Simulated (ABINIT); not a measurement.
# Atomic motion in the optical modes of CsCdCl₃

CsCdCl₃ (space group Pm3̄m, No. 221). The arrows show how the atoms move in one of the vibrations at the zone centre; half a period later all arrows turn round. Modes computed with LDA in ABINIT (a plane-wave cutoff of 490 eV and 4 × 4 × 4 k-points), at the computed lattice constants.

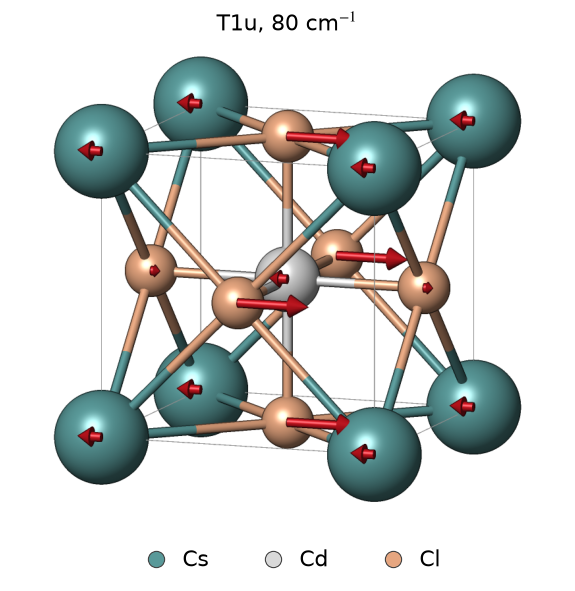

The T1u mode at 80 cm⁻¹ is threefold, so the motion can also point elsewhere; in it Cl has 75 % of the kinetic energy.

This is a hypothetical crystal: its structure was drawn up for calculations, not measured.

Wall times in the study that this comes from, which may hold more runs than are used here (ABINIT, LDA, CsCdCl3, 5 atoms, k-mesh 4×4×4, cutoff 18 Ha), on shared hosts:

| run | hardware | wall time |
| --- | --- | --- |
| single point | 4 MPI ranks of Arm Neoverse V1 | 32 s |
| zone-centre linear response | 4 MPI ranks of Arm Neoverse V1 | 8.9 min |
| zone-centre analysis | 1 thread of Arm Neoverse V1 | 0.5 s |

Each time is that of one step. Some steps read the files of earlier runs, which need not all be listed here.
